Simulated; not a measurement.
# 1T-VSe2 bilayer, AB: dipole of the cell against applied field, fitted and tested on a withheld row

System: 1T-VSe2 bilayer, AB, 4 Se and 2 V in the cell. Cell as run: a = 3.275, b = 3.275, c = 27.375 Å, angles 90.0, 90.0, 120.0°, 6 atoms. From the study “1T-VSe2 bilayer (AB) in a perpendicular field”.

Method: plane-wave DFT, PBE-D3(BJ), built-in PAW; response to a field along the normal, atoms held. The program's warnings: seeded moment not kept, stability check not made and xc potential rough in thin density. There is no gap over 0.03 eV, with or without the field. Spin-orbit coupling is left out.

Results; the value marked ? is withheld:

```tsv
applied field (V/Å)	dipole of the cell (e·Å)
-0.3	-0.1796
-0.1	?
0	0.0000
0.1	0.0599
0.5	0.2995
```

Fit the rows given and predict the dipole of the cell at applied field = -0.1 V/Å.

**Law.** In a weak field the induced dipole is proportional to the field, so the points should lie on a straight line whose intercept is the permanent dipole. In symbols, p = c0 + c1 F, with dipole of the cell in e·Å.

**Fit.** Least squares on 4 rows: the means are 0.075 for F and 0.04495 for the value; the sums about the means are Sxx = 0.3275 and Sxy = 0.196135. So c1 = Sxy/Sxx = 0.598885 and c0 = 0.04495 − c1 × 0.075 = 3.3588e-5.

```tsv
applied field (V/Å)	computed	fit	computed − fit
-0.3	-0.1796	-0.17963	0.00003
0	0.0000	0.00003	-0.00003
0.1	0.0599	0.05992	-0.00002
0.5	0.2995	0.29948	0.00002
```

The slope, 0.599 e Å²/V, is the response of the cell; times 14.40 eV Å it is a polarisability volume α of 8.62 Å³. Over the cell's area of 9.29 Å², 4πα/A = 11.7 Å, which in a slab model is d (1 − 1/ε).

**Prediction.** At applied field = -0.1 V/Å the law predicts -0.05985 e·Å. The computed value is -0.0598 e·Å, within one unit of its last digit of the prediction. The row lies between fitted rows, so this is an interpolation. The miss is of the size of the rounding of the printed values.

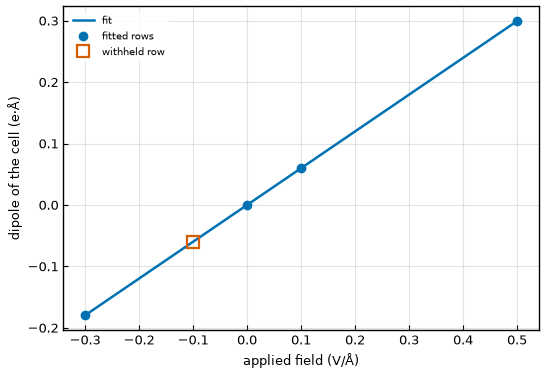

The rows, the fitted law and the withheld row.

Wall times in the study that this comes from, which may hold more runs than are used here (PBE-D3(BJ), spin-polarised, VSe2, 6 atoms, k-mesh 18×18×1, cutoff 420 eV), all on 4 threads of Intel Xeon Platinum 8375C at 2.90GHz (Ice Lake), shared host:

| run | runs | wall time |
| --- | --- | --- |
| SCF, bands and DOS | 2 | 85 s to 1.7 min each |
| SCF and bands | 3 | 62 to 84 s each |

[Logs are printed without paths, hosts, clocks, repeated set-up lines and the standing remarks that a program may print on its own settings, such as how far it seeks lower states.]

[Hosts, paths, dates, database ids (printed as entryN), source tags and the programs' standing remarks are cut or masked in the printed files.]

[Maps of the electrostatic potential energy from the program leave out the sawtooth potential of an applied field or a dipole correction, so their vacuum need not be flat; planar profiles and work functions include it.]
